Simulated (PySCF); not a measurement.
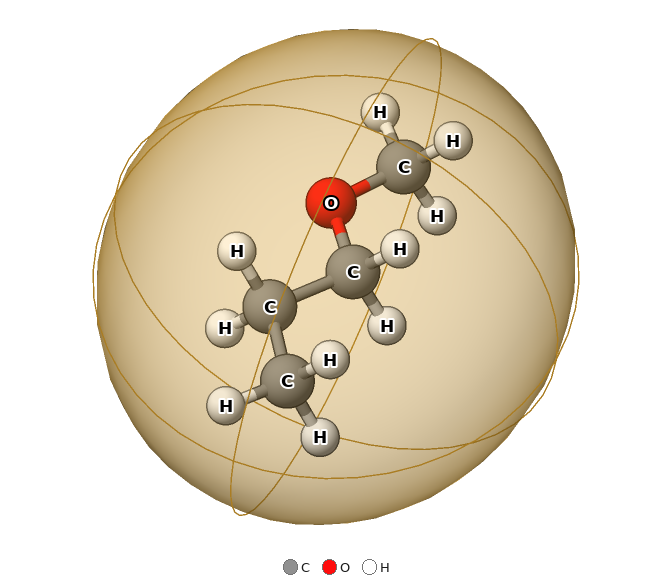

The ellipsoid shows the static dipole polarisability: its half-axes are proportional to the principal values. The computed structure is the end point of a PBE0-D3(BJ)/def2-SVP optimisation. No frequency run is at hand to confirm it as a minimum. Method: CAM-B3LYP/def2-SVPD in chloroform (IEF-PCM) (PySCF 2.14.0).

How large and how anisotropic is the polarisability?

Principal values 63.6, 66.3, 76.7 bohr³; mean 68.9 bohr³ (10.21 Å³); anisotropy 12.0 bohr³, so the longest axis is 1.21 times the shortest.

Time and hardware: the TDDFT CAM-B3LYP/def2-SVPD run behind this (15 atoms in its input) took 20 s (wall time) on one thread of Arm Neoverse V1, with a peak memory of 0.97 GiB. The host was shared with other jobs, which can slow a run.
